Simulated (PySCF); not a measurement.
# C₃H₅BrOSi: what the fields show

```xyz
11

O     2.3295    0.1819   -0.0654
Si    0.8549   -0.0389   -0.6925
C    -0.4525   -1.1213    0.2336
C    -1.3048    0.1092    0.4193
C    -0.5846    1.0819   -0.1401
Br   -1.0838    2.9228   -0.2670
H     2.4864    0.4195    0.8460
H     1.1355   -0.2381   -2.0979
H    -0.1504   -1.5684    1.1808
H    -0.9570   -1.8937   -0.3436
H    -2.2678    0.1478    0.9007
```

Geometry: GFN2-xTB.

All numbers below come from PySCF, CAM-B3LYP/def2-SVPD, SCF density, gas phase.

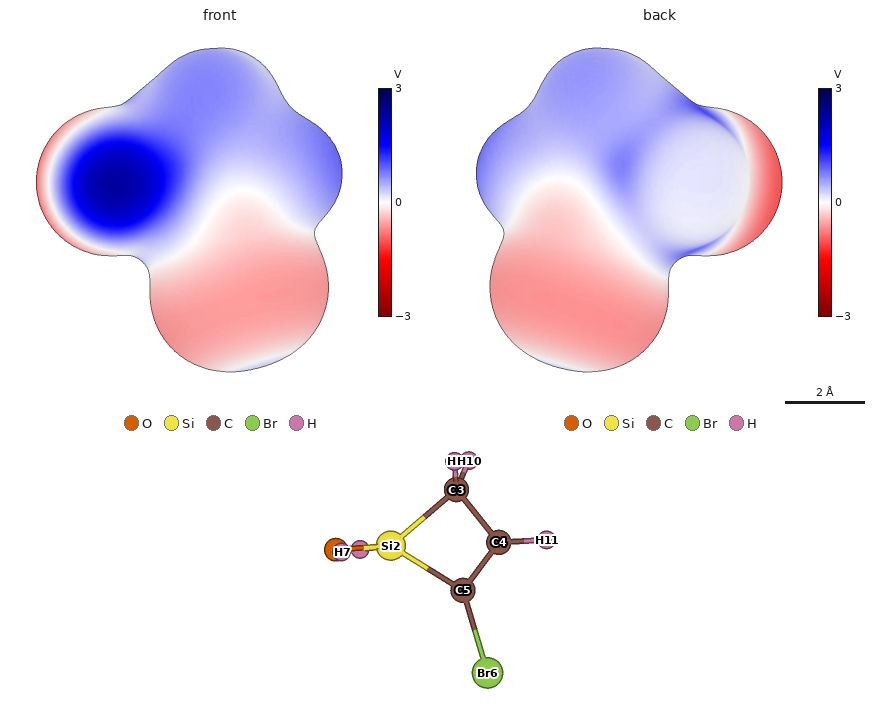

Figure 1. The molecular electrostatic potential painted on the density surface at 0.001 e/bohr³, seen from the front and from behind; the colour scale runs from red (negative) to blue (positive). The bare structure is drawn below in the same view.

Q: Describe the electrostatic potential map.

A: The most negative region (about −0.9 V, or −21 kcal/mol for a unit charge) lies over O1, the most positive (about +2.3 V, or +53 kcal/mol for a unit charge) over H7. Br6 shows a σ-hole: about +0.3 V at the tip opposite its bond, against about −0.6 V, or −14 kcal/mol for a unit charge on its flanks.

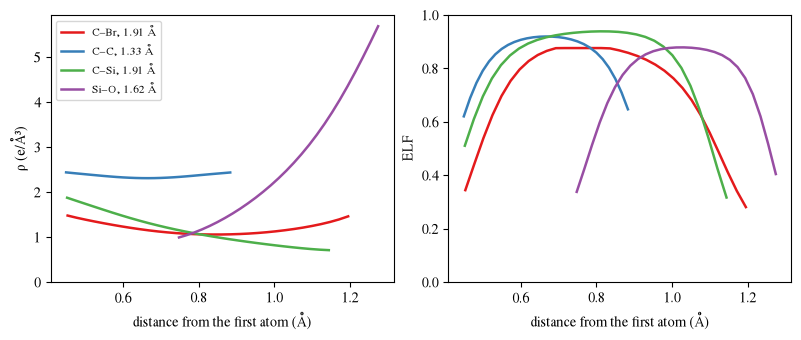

Figure 2. Total electron density and electron localisation function along straight lines between neighbouring atoms. The curves leave out the atomic cores.

Q: What can be read from the curves?

A: C–Br (1.91 Å): ρ at the midpoint is about 1.1 e/Å³; the ELF peaks at about 0.90 between the atoms, as expected for localised, covalent bonding.
C–C (1.33 Å): ρ at the midpoint is about 2.3 e/Å³; the ELF peaks at about 0.90 between the atoms (a short, multiple covalent bond).
C–Si (1.91 Å): ρ at the midpoint is about 0.87 e/Å³; the ELF peaks at about 0.95 between the atoms, as expected for a covalent bond.
Si–O (1.62 Å): ρ at the midpoint is about 1.2 e/Å³; the ELF peaks at about 0.90 between the atoms: a short, strongly polar bond.

The TDDFT CAM-B3LYP/def2-SVPD run behind this (11 atoms in its input) took 68 s (wall time) on one thread of Arm Neoverse N1, with a peak memory of 0.8 GiB. The host was shared with other jobs, which can slow a run.
